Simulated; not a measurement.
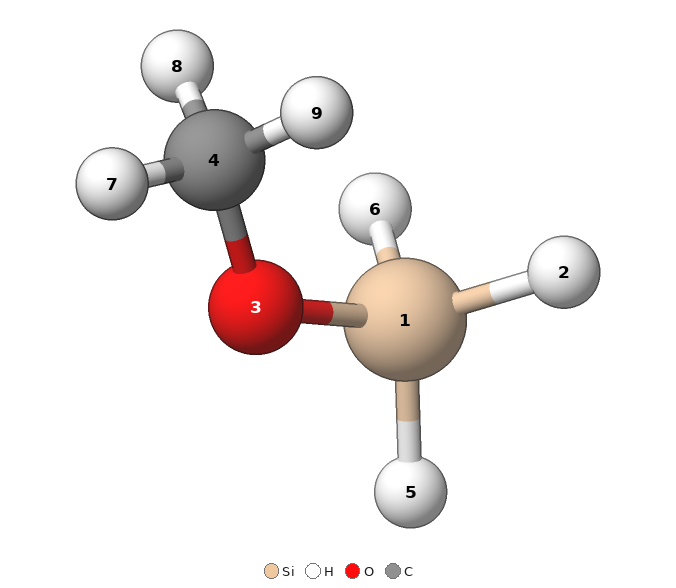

Computed geometry: PBE0-D4/def2-TZVP optimisation.

Which atoms are bonded, and how long are the bonds?

```tsv
bond	length (Å)
Si1–H2	1.490
Si1–O3	1.642
Si1–H5	1.481
Si1–H6	1.490
O3–C4	1.408
C4–H7	1.091
C4–H8	1.096
C4–H9	1.096
```

Timing: the PBE0-D4/def2-TZVP relaxation behind this (9 atoms in its input) needed 5.5 s (wall time) on 4 threads (processor not recorded). The program was a development build.
